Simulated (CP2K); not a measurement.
# Core excitations of methyl acetate, part 2 of 2

Aim: the absorption lines of gas-phase methyl acetate (O K edge), atom by atom, and how they depend on functional, basis and the core-level correction.

CP2K 2026.2; core excitations of methyl acetate by linear-response TDDFT with core-valence separation.

So far. Step 2 (Geometry): The optimisation converged. Bond lengths (Å): C1–O2 1.450, O2–C3 1.367, C3–C4 1.508, C3–O5 1.219, C–H 1.093 to 1.098. Step 4 (GW2X correction, O K edge): Against PBEh(45%) in aug-cc-pVDZ, the leading lines move by +4.65 eV (O2, to 535.54) and +4.93 eV (O5, to 532.39).

### 5. Another functional, O K edge

Level of this step: core excitations by linear-response TDDFT with core-valence separation, all-electron GAPW, BHandHLYP (CP2K).

Changed: functional from PBEh(45%) to BHandHLYP.

The input, run.inp:

```
&GLOBAL
  PROJECT mol
  RUN_TYPE ENERGY
  PRINT_LEVEL LOW
  PREFERRED_DIAG_LIBRARY SCALAPACK
&END GLOBAL
&FORCE_EVAL
  &DFT
    BASIS_SET_FILE_NAME EMSL_BASIS_SETS
    POTENTIAL_FILE_NAME POTENTIAL
    AUTO_BASIS RI_XAS MEDIUM
    CHARGE 0
    &MGRID
      CUTOFF 300
      REL_CUTOFF 50
      NGRIDS 5
    &END MGRID
    &QS
      METHOD GAPW
    &END QS
    &POISSON
      PERIODIC NONE
      PSOLVER WAVELET
    &END POISSON
    &SCF
      SCF_GUESS ATOMIC
      EPS_SCF 1.0E-07
      MAX_SCF 60
    &END SCF
    &XC
      &XC_FUNCTIONAL
        &HYB_GGA_XC_BHANDHLYP
        &END HYB_GGA_XC_BHANDHLYP
      &END XC_FUNCTIONAL
      &HF
        FRACTION 0.5
        &MEMORY
          MAX_MEMORY 6000
        &END MEMORY
      &END HF
    &END XC
    &XAS_TDP
      &DONOR_STATES
        DEFINE_EXCITED BY_INDEX
        ATOM_LIST 2 5
        STATE_TYPES 1s 1s
        N_SEARCH 5
        LOCALIZE
      &END DONOR_STATES
      TAMM_DANCOFF T
      N_EXCITED 30
      GRID O 150 200
      &KERNEL
        RI_REGION 3
        &XC_FUNCTIONAL
          &HYB_GGA_XC_BHANDHLYP
          &END HYB_GGA_XC_BHANDHLYP
        &END XC_FUNCTIONAL
        &EXACT_EXCHANGE
          FRACTION 0.5
        &END EXACT_EXCHANGE
      &END KERNEL
    &END XAS_TDP
    &LOCALIZE
    &END LOCALIZE
  &END DFT
  &SUBSYS
    &CELL
      ABC 13 13 13
      PERIODIC NONE
    &END CELL
    &TOPOLOGY
      &CENTER_COORDINATES
      &END CENTER_COORDINATES
    &END TOPOLOGY
    &COORD
      C     1.851201    0.258926    0.107485
      O     0.483275    0.165731    0.579841
      C    -0.437471   -0.119639   -0.389043
      C    -1.824054   -0.204293    0.196935
      O    -0.141717   -0.280179   -1.561067
      H     1.944755    1.060112   -0.636404
      H     2.448905    0.480775    0.996115
      H     2.163882   -0.689036   -0.347849
      H    -2.542105   -0.427022   -0.596948
      H    -2.086348    0.742778    0.686048
      H    -1.860323   -0.988153    0.964888
    &END COORD
    &KIND C
      BASIS_SET aug-cc-pVDZ
      POTENTIAL ALL
    &END KIND
    &KIND O
      BASIS_SET aug-cc-pVDZ
      POTENTIAL ALL
    &END KIND
    &KIND H
      BASIS_SET aug-cc-pVDZ
      POTENTIAL ALL
    &END KIND
  &END SUBSYS
&END FORCE_EVAL
```

On the command line:

```
$ OMP_NUM_THREADS=4 cp2k.psmp -i run.inp -o run.out
```

Numbers of over 12 decimals in the logs are rounded to 6 here.

What it wrote:

```text
 [... SCF ...]
 Total energy:                                              -268.269772
 [...]
  # Start of calculations for donor state of type 1s for atom   2 of kind O
    The following localized MO(s) have been associated with the donor state(s)
    based on the overlap with the components of a minimal STO basis:
                                             Spin   MO index     overlap(sum)
                                                1          1          0.99641
[...]
Mulliken population analysis retricted to the associated MO(s) yields:
                                                  Spin  MO index     charge
                                                     1         2      0.996
    Calculations done:
    First singlet XAS excitation energy (eV):                530.032088
  !===========================================================================!
  !     End of TDDFPT driven X-rays absorption spectroscopy calculations      !
  !===========================================================================!
 ENERGY| Total FORCE_EVAL ( QS ) energy [hartree]           -268.269772
```

The job ended after 70 s (4 threads of Arm Neoverse N1, shared host; peak memory 1.9 GiB).

Against PBEh(45%) in aug-cc-pVDZ, the leading lines move by +2.74 eV (O2, to 533.63) and +2.57 eV (O5, to 530.03); the strength of O2's goes from 0.0168 to 0.0182. The next line of O2 over the strength cut lies 1.18 eV higher, against 1.41.

### 6. Another basis, O K edge

Changed: basis from aug-cc-pVDZ to aug-pc-1.

The input, run.inp:

```
&GLOBAL
  PROJECT mol
  RUN_TYPE ENERGY
  PRINT_LEVEL LOW
  PREFERRED_DIAG_LIBRARY SCALAPACK
&END GLOBAL
&FORCE_EVAL
  &DFT
    BASIS_SET_FILE_NAME EMSL_BASIS_SETS
    POTENTIAL_FILE_NAME POTENTIAL
    AUTO_BASIS RI_XAS MEDIUM
    CHARGE 0
    &MGRID
      CUTOFF 300
      REL_CUTOFF 50
      NGRIDS 5
    &END MGRID
    &QS
      METHOD GAPW
    &END QS
    &POISSON
      PERIODIC NONE
      PSOLVER WAVELET
    &END POISSON
    &SCF
      SCF_GUESS ATOMIC
      EPS_SCF 1.0E-07
      MAX_SCF 60
    &END SCF
    &XC
      &XC_FUNCTIONAL
        &HYB_GGA_XC_PBEH
          _BETA 0.45
        &END HYB_GGA_XC_PBEH
      &END XC_FUNCTIONAL
      &HF
        FRACTION 0.45
        &MEMORY
          MAX_MEMORY 6000
        &END MEMORY
      &END HF
    &END XC
    &XAS_TDP
      &DONOR_STATES
        DEFINE_EXCITED BY_INDEX
        ATOM_LIST 2 5
        STATE_TYPES 1s 1s
        N_SEARCH 5
        LOCALIZE
      &END DONOR_STATES
      TAMM_DANCOFF T
      N_EXCITED 30
      GRID O 150 200
      &KERNEL
        RI_REGION 3
        &XC_FUNCTIONAL
          &HYB_GGA_XC_PBEH
            _BETA 0.45
          &END HYB_GGA_XC_PBEH
        &END XC_FUNCTIONAL
        &EXACT_EXCHANGE
          FRACTION 0.45
        &END EXACT_EXCHANGE
      &END KERNEL
    &END XAS_TDP
    &LOCALIZE
    &END LOCALIZE
  &END DFT
  &SUBSYS
    &CELL
      ABC 13 13 13
      PERIODIC NONE
    &END CELL
    &TOPOLOGY
      &CENTER_COORDINATES
      &END CENTER_COORDINATES
    &END TOPOLOGY
    &COORD
      C     1.851201    0.258926    0.107485
      O     0.483275    0.165731    0.579841
      C    -0.437471   -0.119639   -0.389043
      C    -1.824054   -0.204293    0.196935
      O    -0.141717   -0.280179   -1.561067
      H     1.944755    1.060112   -0.636404
      H     2.448905    0.480775    0.996115
      H     2.163882   -0.689036   -0.347849
      H    -2.542105   -0.427022   -0.596948
      H    -2.086348    0.742778    0.686048
      H    -1.860323   -0.988153    0.964888
    &END COORD
    &KIND C
      BASIS_SET aug-pc-1
      POTENTIAL ALL
    &END KIND
    &KIND O
      BASIS_SET aug-pc-1
      POTENTIAL ALL
    &END KIND
    &KIND H
      BASIS_SET aug-pc-1
      POTENTIAL ALL
    &END KIND
  &END SUBSYS
&END FORCE_EVAL
```

What it wrote:

```text
 [... SCF ...]
 Total energy:                                              -268.062469
 [...]
  # Start of calculations for donor state of type 1s for atom   2 of kind O
    The following localized MO(s) have been associated with the donor state(s)
    based on the overlap with the components of a minimal STO basis:
                                             Spin   MO index     overlap(sum)
                                                1          1          0.99528
[...]
Mulliken population analysis retricted to the associated MO(s) yields:
                                                  Spin  MO index     charge
                                                     1         2      0.995
    Calculations done:
    First singlet XAS excitation energy (eV):                526.918340
  !===========================================================================!
  !     End of TDDFPT driven X-rays absorption spectroscopy calculations      !
  !===========================================================================!
 ENERGY| Total FORCE_EVAL ( QS ) energy [hartree]           -268.062469
```

The job ended after 70 s (4 threads; peak memory 1.9 GiB; 3.2 min of CPU time).

Against PBEh(45%) in aug-cc-pVDZ, the leading lines move by -0.58 eV (O2, to 530.31) and -0.54 eV (O5, to 526.92).

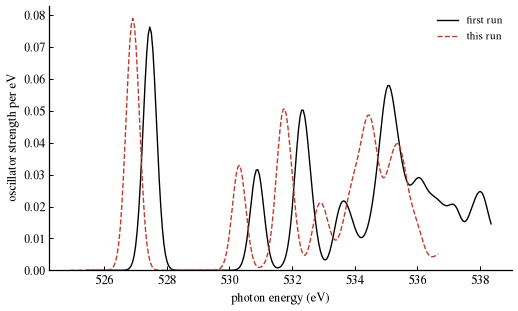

This run beside the first.

### 7. Full TDDFT, O K edge

Changed: the Tamm–Dancoff approximation dropped. The orbitals of the earlier run with this functional and basis are copied in, so most of the SCF is skipped.

The input, run.inp:

```
&GLOBAL
  PROJECT mol
  RUN_TYPE ENERGY
  PRINT_LEVEL LOW
  PREFERRED_DIAG_LIBRARY SCALAPACK
&END GLOBAL
&FORCE_EVAL
  &DFT
    BASIS_SET_FILE_NAME EMSL_BASIS_SETS
    POTENTIAL_FILE_NAME POTENTIAL
    AUTO_BASIS RI_XAS MEDIUM
    CHARGE 0
    &MGRID
      CUTOFF 300
      REL_CUTOFF 50
      NGRIDS 5
    &END MGRID
    &QS
      METHOD GAPW
    &END QS
    &POISSON
      PERIODIC NONE
      PSOLVER WAVELET
    &END POISSON
    &SCF
      SCF_GUESS RESTART
      EPS_SCF 1.0E-07
      MAX_SCF 60
    &END SCF
    &XC
      &XC_FUNCTIONAL
        &HYB_GGA_XC_PBEH
          _BETA 0.45
        &END HYB_GGA_XC_PBEH
      &END XC_FUNCTIONAL
      &HF
        FRACTION 0.45
        &MEMORY
          MAX_MEMORY 6000
        &END MEMORY
      &END HF
    &END XC
    &XAS_TDP
      &DONOR_STATES
        DEFINE_EXCITED BY_INDEX
        ATOM_LIST 2 5
        STATE_TYPES 1s 1s
        N_SEARCH 5
        LOCALIZE
      &END DONOR_STATES
      TAMM_DANCOFF F
      N_EXCITED 30
      GRID O 150 200
      &KERNEL
        RI_REGION 3
        &XC_FUNCTIONAL
          &HYB_GGA_XC_PBEH
            _BETA 0.45
          &END HYB_GGA_XC_PBEH
        &END XC_FUNCTIONAL
        &EXACT_EXCHANGE
          FRACTION 0.45
        &END EXACT_EXCHANGE
      &END KERNEL
    &END XAS_TDP
    &LOCALIZE
    &END LOCALIZE
  &END DFT
  &SUBSYS
    &CELL
      ABC 13 13 13
      PERIODIC NONE
    &END CELL
    &TOPOLOGY
      &CENTER_COORDINATES
      &END CENTER_COORDINATES
    &END TOPOLOGY
    &COORD
      C     1.851201    0.258926    0.107485
      O     0.483275    0.165731    0.579841
      C    -0.437471   -0.119639   -0.389043
      C    -1.824054   -0.204293    0.196935
      O    -0.141717   -0.280179   -1.561067
      H     1.944755    1.060112   -0.636404
      H     2.448905    0.480775    0.996115
      H     2.163882   -0.689036   -0.347849
      H    -2.542105   -0.427022   -0.596948
      H    -2.086348    0.742778    0.686048
      H    -1.860323   -0.988153    0.964888
    &END COORD
    &KIND C
      BASIS_SET aug-cc-pVDZ
      POTENTIAL ALL
    &END KIND
    &KIND O
      BASIS_SET aug-cc-pVDZ
      POTENTIAL ALL
    &END KIND
    &KIND H
      BASIS_SET aug-cc-pVDZ
      POTENTIAL ALL
    &END KIND
  &END SUBSYS
&END FORCE_EVAL
```

What it wrote:

```text
 [... SCF ...]
 Total energy:                                              -268.136435
 [...]
  # Start of calculations for donor state of type 1s for atom   2 of kind O
    The following localized MO(s) have been associated with the donor state(s)
    based on the overlap with the components of a minimal STO basis:
                                             Spin   MO index     overlap(sum)
                                                1          1          0.99638
[...]
Mulliken population analysis retricted to the associated MO(s) yields:
                                                  Spin  MO index     charge
                                                     1         2      0.996
    Calculations done:
    First singlet XAS excitation energy (eV):                527.462773
  !===========================================================================!
  !     End of TDDFPT driven X-rays absorption spectroscopy calculations      !
  !===========================================================================!
 ENERGY| Total FORCE_EVAL ( QS ) energy [hartree]           -268.136435
```

It took 22 s on 4 threads; peak memory 1.9 GiB.

Against PBEh(45%) in aug-cc-pVDZ, the leading lines stay where they were.

### 8. Another input, O K edge

In this try the input is made faulty on purpose, to show what that does.

The input, run.inp:

```
&GLOBAL
  PROJECT mol
  RUN_TYPE ENERGY
  PRINT_LEVEL LOW
  PREFERRED_DIAG_LIBRARY SCALAPACK
&END GLOBAL
&FORCE_EVAL
  &DFT
    BASIS_SET_FILE_NAME EMSL_BASIS_SETS
    POTENTIAL_FILE_NAME POTENTIAL
    AUTO_BASIS RI_XAS MEDIUM
    CHARGE 0
    &MGRID
      CUTOFF 300
      REL_CUTOFF 50
      NGRIDS 5
    &END MGRID
    &QS
      METHOD GAPW
    &END QS
    &POISSON
      PERIODIC NONE
      PSOLVER WAVELET
    &END POISSON
    &SCF
      SCF_GUESS ATOMIC
      EPS_SCF 1.0E-07
      MAX_SCF 60
    &END SCF
    &XC
      &XC_FUNCTIONAL
        &HYB_GGA_XC_PBEH
          _BETA 0.45
        &END HYB_GGA_XC_PBEH
      &END XC_FUNCTIONAL
      &HF
        FRACTION 0.45
        &MEMORY
          MAX_MEMORY 6000
        &END MEMORY
      &END HF
    &END XC
    &XAS_TDP
      &DONOR_STATES
        DEFINE_EXCITED BY_INDEX
        ATOM_LIST 2 5
        STATE_TYPES 1s 1s
        N_SEARCH 5
        LOCALIZE
      &END DONOR_STATES
      TAMM_DANCOFF T
      N_EXCITED 30
      GRID O 150 200
      &KERNEL
        RI_REGION 3
        &XC_FUNCTIONAL
          &HYB_GGA_XC_PBEH
            _BETA 0.45
          &END HYB_GGA_XC_PBEH
        &END XC_FUNCTIONAL
        &EXACT_EXCHANGE
          FRACTION 0.45
        &END EXACT_EXCHANGE
      &END KERNEL
    &END XAS_TDP
    &LOCALIZE
    &END LOCALIZE
  &END DFT
  &SUBSYS
    &CELL
      ABC 13 13 13
      PERIODIC NONE
    &END CELL
    &TOPOLOGY
      &CENTER_COORDINATES
      &END CENTER_COORDINATES
    &END TOPOLOGY
    &COORD
      C     1.851201    0.258926    0.107485
      O     0.483275    0.165731    0.579841
      C    -0.437471   -0.119639   -0.389043
      C    -1.824054   -0.204293    0.196935
      O    -0.141717   -0.280179   -1.561067
      H     1.944755    1.060112   -0.636404
      H     2.448905    0.480775    0.996115
      H     2.163882   -0.689036   -0.347849
      H    -2.542105   -0.427022   -0.596948
      H    -2.086348    0.742778    0.686048
      H    -1.860323   -0.988153    0.964888
    &END COORD
    &KIND C
      BASIS_SET 3-21G*
      POTENTIAL ALL
    &END KIND
    &KIND O
      BASIS_SET 3-21G*
      POTENTIAL ALL
    &END KIND
    &KIND H
      BASIS_SET 3-21G*
      POTENTIAL ALL
    &END KIND
  &END SUBSYS
&END FORCE_EVAL
```

What it wrote:

```text
 [... SCF ...]
 Total energy:                                              -266.620876
 [...]
  # Start of calculations for donor state of type 1s for atom   2 of kind O
    The following localized MO(s) have been associated with the donor state(s)
    based on the overlap with the components of a minimal STO basis:
                                             Spin   MO index     overlap(sum)
                                                1          1          0.99632
[...]
Mulliken population analysis retricted to the associated MO(s) yields:
                                                  Spin  MO index     charge
                                                     1         2      0.996
    Calculations done:
    First singlet XAS excitation energy (eV):                524.548216
  !===========================================================================!
  !     End of TDDFPT driven X-rays absorption spectroscopy calculations      !
  !===========================================================================!
 ENERGY| Total FORCE_EVAL ( QS ) energy [hartree]           -266.620876
```

Elapsed: 38 s, on 4 threads; peak memory 1.3 GiB; 79 s of CPU time.

The input has a fault: the basis is far too small. Against PBEh(45%) in aug-cc-pVDZ, the leading lines move by -2.56 eV (O2, to 528.33) and -2.91 eV (O5, to 524.55); the strength of O2's goes from 0.0168 to 0.0152. The next line of O2 over the strength cut lies 1.54 eV higher, against 1.41.

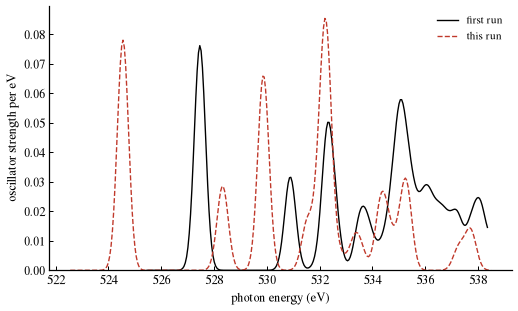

This run beside the first.

### 9. The O K edge level by level

```tsv
level	exact exchange (%)	O2 (eV)	O5 (eV)
PBEh(45%)	45	530.89	527.46
BHandHLYP	50	533.63	530.03
PBEh(45%) + GW2X	45	535.54	532.39
```

Leading lines.

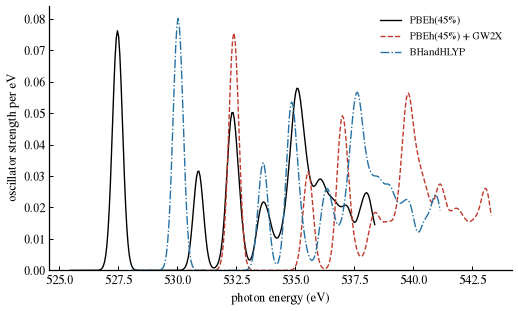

The spectrum at each level.

### 10. What came out

| Property | Result |
| --- | --- |
| O 1s ionisation energy, PBEh(45%) + GW2X | O2 539.01 and O5 537.71 eV |
| O K edge, leading lines, PBEh(45%) + GW2X | O2 535.54 eV and O5 532.39 eV |

In words: At the O K edge the leading line of O2 moves from 530.9 eV (PBEh(45%)) to 533.6 eV (BHandHLYP); with GW2X it lies at 535.5 eV (PBEh(45%)). At PBEh(45%) + GW2X the leading lines run from O5 (bonded to C) to O2 (bonded to 2 C) over 3.15 eV. Lines are vertical, at one geometry, with no vibrational structure. GW2X ionisation energies and lines can be off by 1 to 2 eV either way, and a good line position may hide errors that cancel. These values hold no scalar relativity, about 0.4 eV for O 1s. Rydberg lines, and the discretised continuum above threshold, depend on the basis and the box.

[Banner, clock and machine lines of the logs are left out without a mark of their own.]

[Logs are printed without paths, hosts, clocks, repeated set-up lines and the standing remarks that a program may print on its own settings, such as how far it seeks lower states.]

[Hosts, paths, dates, database ids (printed as entryN), source tags and the programs' standing remarks are cut or masked in the printed files.]
